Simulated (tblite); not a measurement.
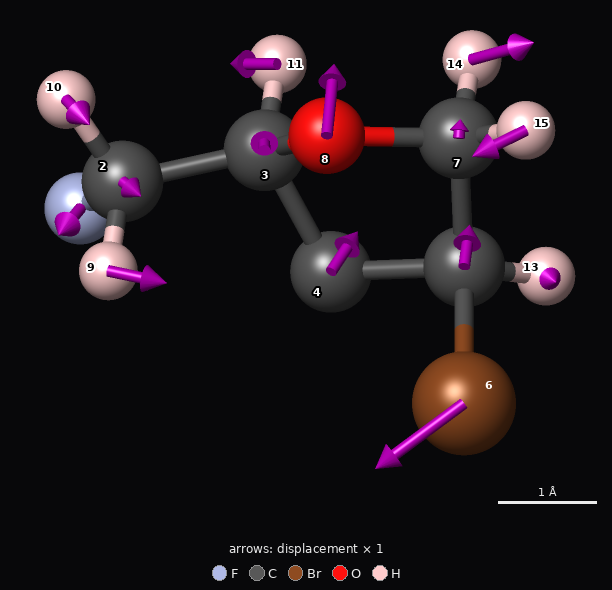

This is a relaxation of C5H7BrFO (multiplicity 2). The starting structure is drawn; purple arrows show the displacements, at their true length. The two geometries are superimposed by the best rigid fit.

The picture is a ball-and-stick view, seen at a tilt.

These are results of tblite, GFN2-xTB geometry optimisation, gas phase, not measurements. 

What did the optimiser do to the structure, and how much energy did it gain?

Answer. The atom that moves furthest after the best rigid fit is the Br atom (1.13 Å). Largest moves by element: Br 1.13 Å, O 0.95 Å, H 0.87 Å, C 0.61 Å, F 0.59 Å. Some distances before and after: Br–C 1.944 → 3.190 Å, Br–C 2.783 → 3.753 Å, Br–C 2.765 → 3.423 Å, C–C 1.508 → 1.330 Å. Bonds break, among them: Br–C (1.94 → 3.19 Å). Bond angles that change, for instance: C–C–H 113.5° → 128.7°, C–C–H 114.1° → 128.1°, C–C–H 109.5° → 122.0°. Over 92 geometry steps the energy falls by 34.1 kcal/mol. Cost: 0.65 s on 1 thread of Arm Neoverse V2, on a shared host.
